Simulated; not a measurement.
# NiPt: a trial structure relaxed

Where does this trial cell of NiPt go when cell and atoms are let free?

Method: DFT PBE, scalar-relativistic, plane waves, PAW.

### Step 1. The starting structure

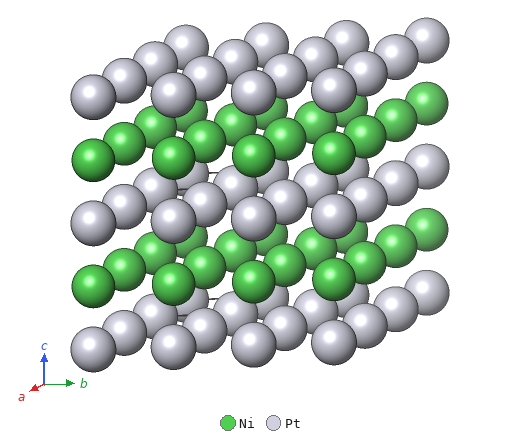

Start, viewed slightly off an axis; nickel green, platinum light grey. 3×3×2 cells are drawn. Atoms on the faces are drawn again on the opposite ones.

Coordinates:

```cif
data_structure
_symmetry_space_group_name_H-M 'P6/mmm'
_symmetry_Int_Tables_number 191
_cell_length_a 2.6733
_cell_length_b 2.6733
_cell_length_c 4.2731
_cell_angle_alpha 90.000
_cell_angle_beta 90.000
_cell_angle_gamma 120.000
_cell_volume 26.45
loop_
_atom_site_label
_atom_site_type_symbol
_atom_site_symmetry_multiplicity
_atom_site_Wyckoff_symbol
_atom_site_fract_x
_atom_site_fract_y
_atom_site_fract_z
_atom_site_occupancy
Ni1 Ni 1 b 0.00000 0.00000 0.50000 1
Pt1 Pt 1 a 0.00000 0.00000 0.00000 1
```

A structure generator made this guess: random cell by space group and Wyckoff sites (P6/mmm, No. 191). Its size is a rough estimate.

### Step 2. A first look at the guess

input.yaml

```yaml
crystal:
  lattice:
    - [2.67331234, 0.0, 0.0]
    - [-1.33665617, 2.3151564, 0.0]
    - [0.0, 0.0, 4.27314722]
  atoms:
    - { symbol: Ni, position: [0.0, 0.0, 0.5], spin: 2.0 }
    - { symbol: Pt, position: [0.0, 0.0, 0.0] }
basis:
  ecutwfc: 420
kpoints:
  mp_grid: { grid: [6, 6, 4] }
hamiltonian:
  xc: pbe
scf:
  occupations: { method: gaussian, width: 0.1 }
  lower_state_search: "off"
output:
  forces: true
  stress: true
  eigenvalues: true
  populations: true
magnetization:
  spin_polarized: true
```

On the command line:

```bash
$ dft run input.yaml --threads 1 --pin off --max-ram 2560MiB --backend cpu --events-out ev --progress --plain --runs-dir out
```

Output, cut to the lines that bear on the results:

```text
[...]
SCF converged after 34 iterations
Magnetization: 0.1768 μB (18.0884 up, 17.9116 down)
Absolute magnetization: 0.1843 μB (∫|ρ↑−ρ↓|, with the PAW one-centre terms)
Spin contamination: 0.0011 ħ² per cell (⟨S²⟩ above its minimum at these occupations)
Per-site moments (μB) at R_I (Å): [(0.14226841628654224, 0.8813366141250001), (0.02767062487673066, 0.8813366141250001)]
Free energy (F): -18360.697131 eV
[...]
E sigma→0 (E₀):  -18360.690510 eV
Entropy (-TS):   -0.013243 eV (-6.621 meV/atom)
Fermi energy:    20.908788 eV
[...]
--- Forces (eV/Å), atoms counted from 1 ---
  atom   1  Ni     0.00000000    -0.00000000     0.00000000
  atom   2  Pt    -0.00000000     0.00000000     0.00000000
[...]
--- Stress (GPa, compression-positive) ---
        3.861914       0.000000      -0.000000
        0.000000       3.861914      -0.000000
       -0.000000      -0.000000     118.397310
  P = ⅓ Tr σ = 42.0404 GPa (420.404 kbar)
--- Band table (eV; the first three rows and the last of 42) ---
  k-point 0 ↑: bands = ["-82.2529", "-77.9424", "-43.2297", "-42.3852", "-42.3852", "-32.4298", "-31.8372", "-31.8372", "11.0923", "13.5968", "17.1026", "17.1026", "17.1787", "17.7435", "17.7435", "19.4994", "19.4994", "20.7552", "21.3814", "21.3814", "28.2985", "36.3161", "40.4873"]
[...]
--- Löwdin populations: 2 sites ---
  site symbol       q [e]    m [muB]
     0     Ni     17.6947     0.1372
     1     Pt     17.9717     0.0414
  spilling = 0.009269 (of n_electrons = 36.000000)
```

Run time: 5.5 s. Hardware: 1 thread of Intel Xeon Platinum 8259CL at 2.50GHz (Skylake/Cascade Lake), shared host; peak memory 0.35 GiB.

By site:

```
atom  moment in the atom's sphere (μB)  Löwdin electrons
 Ni1                              0.14             17.69
 Pt2                              0.03             17.97
```

The Löwdin counts miss 0.33 of the 36 electrons, which the atomic orbitals do not span, so they are no charges.

Read-out: pressure 42.0 GPa, largest force 0.00 eV/Å, gap on this mesh none (metal). A guess like this is first relaxed loosely on the coarse mesh.

[end of part 1 of 3]
